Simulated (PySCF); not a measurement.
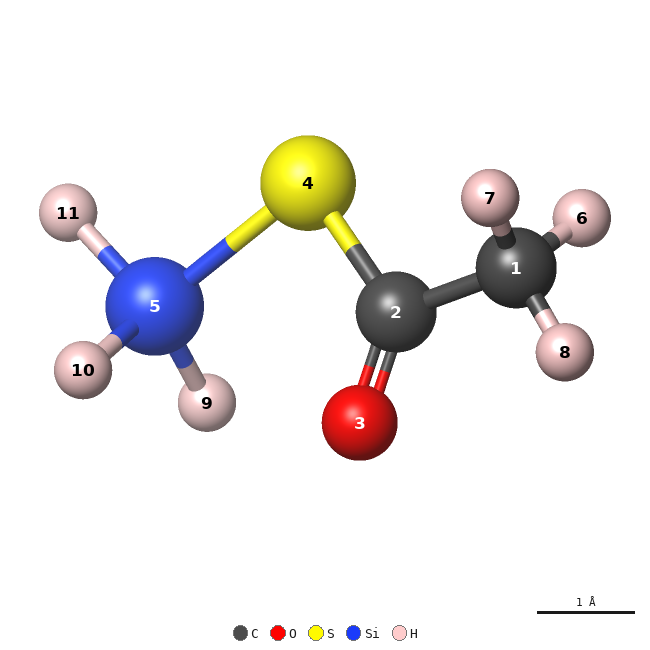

The atoms are numbered. The geometry was computed by an optimisation with PBE0-D3(BJ)/def2-SVP. No frequency run is at hand to confirm it as a minimum.

Q: What is the geometry at C2?

A: C2 has 3 neighbours (C1 at 1.50, O3 at 1.20, S4 at 1.80 Å); the arrangement is trigonal planar.

Q: Describe the coordination of atom 4.

A: S4 has 2 neighbours (C2 at 1.80, Si5 at 2.17 Å); the arrangement is bent.

Q: Describe the coordination of atom 5.

A: Si5 has 4 neighbours (S4 at 2.17, H9 at 1.49, H10 at 1.49, H11 at 1.49 Å); the arrangement is tetrahedral.

Q: How are the neighbours of atom 1 arranged?

A: C1 has 4 neighbours (C2 at 1.50, H6 at 1.10, H7 at 1.10, H8 at 1.10 Å); the arrangement is tetrahedral.

Q: What is the dihedral angle C1–C2–S4–Si5?

A: 179° in size, that is anti.

Time and hardware: the PBE0-D3(BJ)/def2-SVP geometry optimisation behind this (11 atoms in its input) took 32 s of wall time on one thread of Arm Neoverse V1, with a peak memory of 0.45 GiB. The host was shared with other jobs, which can slow a run.
